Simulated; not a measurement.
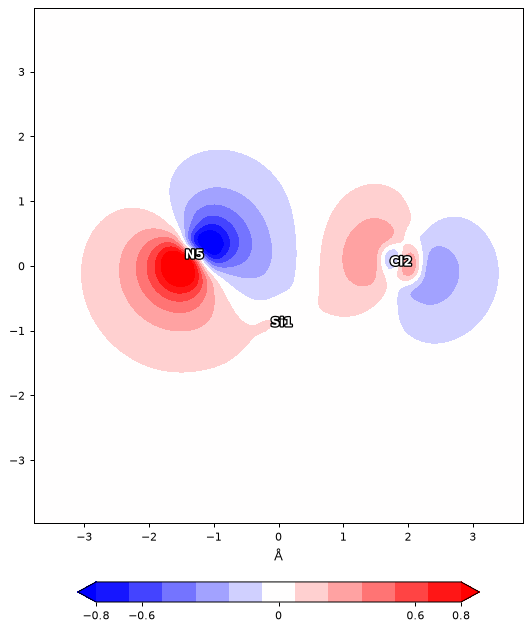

ClH₄NSi···CH₄. The HOMO on the plane of atoms Cl2, Si1 and N5 (values in Å⁻³ᐟ²; the overall sign is arbitrary).

The reactant side of a reaction path; geometry: PBE0-D4/def2-TZVP.

Theory: RKS PBE0-D4/def2-TZVPP.

```xyz
12

Si   -1.3388   -0.8372    0.9879
Cl   -0.4503   -2.5717    0.2788
H    -2.2605   -1.2688    2.0602
H    -2.0327   -0.2426   -0.1735
N    -0.2674    0.3146    1.6321
H     1.0560   -0.3379   -1.4315
C     1.1684    0.7208   -1.6643
H     0.1581    0.1652    2.5329
H     0.3441    0.8305    1.0191
H     1.9231    1.1627   -1.0126
H     1.4854    0.8321   -2.7006
H     0.2147    1.2322   -1.5284
```

**What is the character of this orbital?**

By Hirshfeld shares it lies mainly on N5 (about 65 %) and Cl2 (about 15 %). Its energy is −8.02 eV.

Timing: the PBE0-D4/def2-TZVPP run behind this (12 atoms in its input) took 2.3 s (wall time) on 4 threads of Arm Neoverse V2. The host was shared, and the program was a development build.
